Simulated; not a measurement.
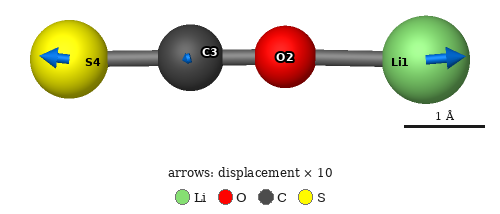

This is a relaxation of LiCSO (charge +1) (coarse preliminary run). The starting structure is drawn; blue arrows show the displacements, magnified 10 times. The two geometries are superimposed by the best rigid fit.

A ball-and-stick model, seen at a tilt.

The calculation used RKS PBE-D4/def2-SVP. Set-up: force threshold 0.03 eV/Å; at most 250 steps.

### What happened in the run?

Li1 moves most after the best rigid fit: 0.051 Å. By element the largest moves are Li 0.051 Å, S 0.038 Å, C 0.011 Å, O 0.006 Å. Among the contacts that change: Li1–O2 1.763 → 1.815 Å, C3–S4 1.519 → 1.546 Å, O2–C3 1.189 → 1.198 Å. Over 3 geometry steps the energy falls by 0.034 eV. The largest force component goes from 1.6 to 0.018 eV/Å. Cost: 3.3 s on 2 threads of Arm Neoverse V2 (shared host).
